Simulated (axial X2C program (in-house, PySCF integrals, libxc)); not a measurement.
Run report: RbV, relativistic diatomic calculation

System: RbV, single determinant with M_S = 2 and |Λ| = 0.
Method: M06, spin-free X2C-1e, Rb dyall-cv3z, V dyall-cv3z (cores contracted) (axial X2C program (in-house, PySCF integrals, libxc)).

Log:
```
spin-free X2C-1e  M06
basis functions 244  fitting functions 1314  grid points 5807
iter        total energy     max residual
   1      -3930.199547205     1.67e-01
   2      -3930.210636202     2.18e-02
   3      -3930.215050006     5.16e-02
   4      -3930.216996323     1.77e-02
   5      -3930.217422077     1.29e-02
   6      -3930.217744102     6.03e-03
   7      -3930.217846597     3.70e-03
   8      -3930.217862621     2.78e-04
   9      -3930.217863472     1.99e-04
  10      -3930.217863617     3.62e-05
  11      -3930.217863637     2.70e-05
  12      -3930.217863639     3.64e-06
converged
one-electron -5690.75428962  Coulomb 1781.26967565  exact exchange -38.98735521  xc functional -108.38532261  nuclear repulsion 126.63942815
```

The points of the curve:

```
R (Å)   E (hartree)  dipole (D; origin at the first atom, positive when the second is positive)  highest filled (eV)  lowest empty (eV)
3.343  −3930.218970                                                                       −8.39                −2.90              −1.37
3.449  −3930.218638                                                                       −8.65                −2.84              −1.39
3.556  −3930.217864                                                                       −8.92                −2.78              −1.41
3.680  −3930.216530                                                                       −9.26                −2.72              −1.44
3.805  −3930.214790                                                                       −9.60                −2.68              −1.46
```

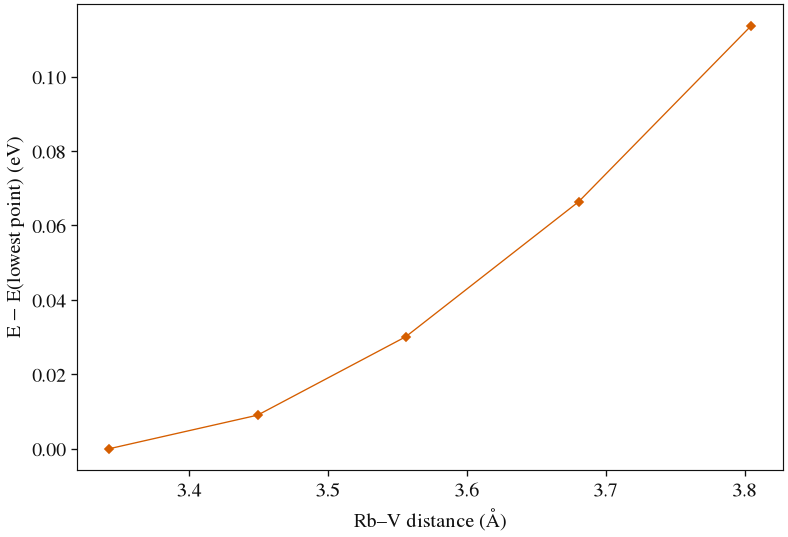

**Figure 1.** Energy at 5 bond lengths, for one set of occupations held fixed; the line joins the points. The lowest point is at 3.34 Å, the end of the range, so no minimum is bracketed. The lowest point lies 1.10 eV below Rb + V.

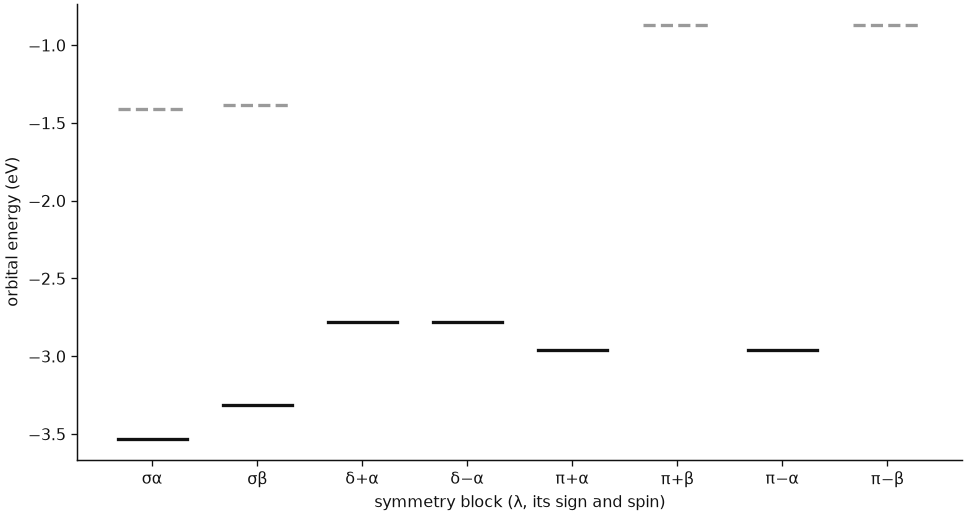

**Figure 2.** Orbital energies near the frontier at 3.56 Å, filled (solid) and empty (dashed); a label such as π−α means λ = −1 and α spin. The highest filled orbital (δ+α; 100 % V d) lies at −2.78 eV, the lowest empty one (σα; 47 % Rb s, 42 % Rb p) at −1.41 eV.

The input:
```
{"zs": [37, 23], "q": 0, "bas": ["dyall-cv3z", "dyall-cv3z"], "levels": ["PBE0", "HF", "M06"], "cc": true, "r0": 3.44, "thr": -2.0, "nmax": 90, "npts": 10, "nst": 2, "ntry": 6}
```

The line is the task of a batch: nuclear charges, charge, bases, the levels to run, a first guess of the distance and further settings. This report covers M06 without spin-orbit coupling. The log is that of the reference distance 3.556 Å.

The run was one of a batch that the task file lists, launched with:
```bash
python <driver script> task.json out
```

Results in brief:

| quantity | value |
| --- | --- |
| outcome | converged |
| largest ⟨S²⟩ along the curve | 6.00 |
| hardware | 1 thread of AMD EPYC (Zen 3), 24 GiB of memory available, shared host |
| wall time | 7.6 s |
| peak memory | 0.99 GiB |

Notes:

Limits: 5 of the 10 points asked for were kept.
